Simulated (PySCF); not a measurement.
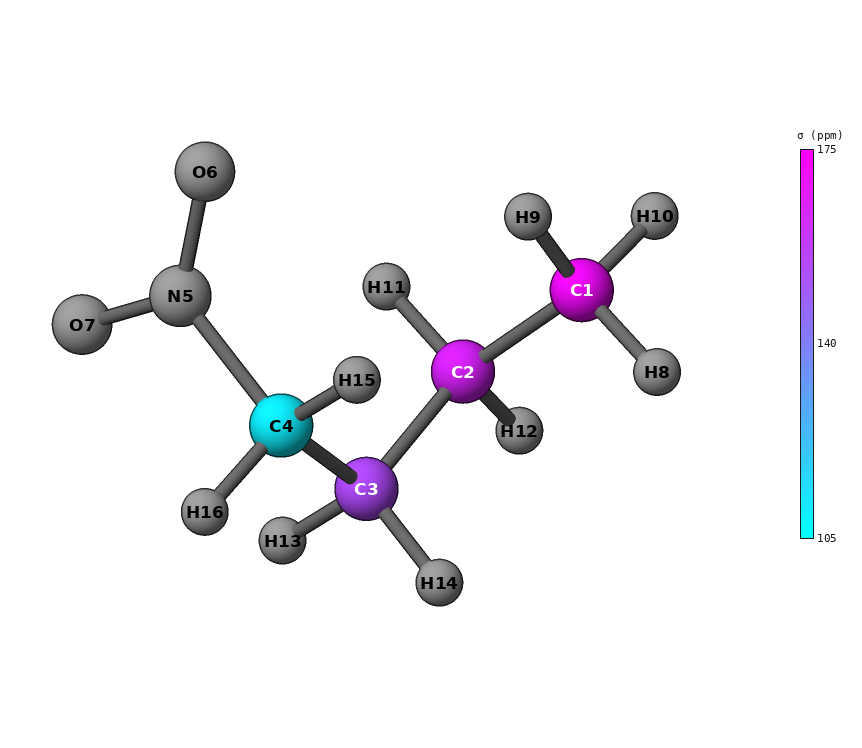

Atoms are coloured by their isotropic NMR shieldings (C only, the others grey). The geometry was computed by an optimisation with PBE0-D3(BJ)/def2-SVP. No frequency run is at hand to confirm it as a minimum. Method: GIAO ωB97X-D/pcSseg-1 NMR shielding, non-relativistic, gas phase (PySCF 2.14.0).

Give the isotropic NMR shieldings of the C atoms atom by atom.

| atom | σ (ppm) |
| --- | --- |
| C1 | 172.1 |
| C2 | 165.4 |
| C3 | 154.4 |
| C4 | 109.2 |

Cost: the wB97X-D/pcSseg-1 NMR shielding run behind this (16 atoms in its input) needed 35 s (wall time) on one thread (processor not recorded).
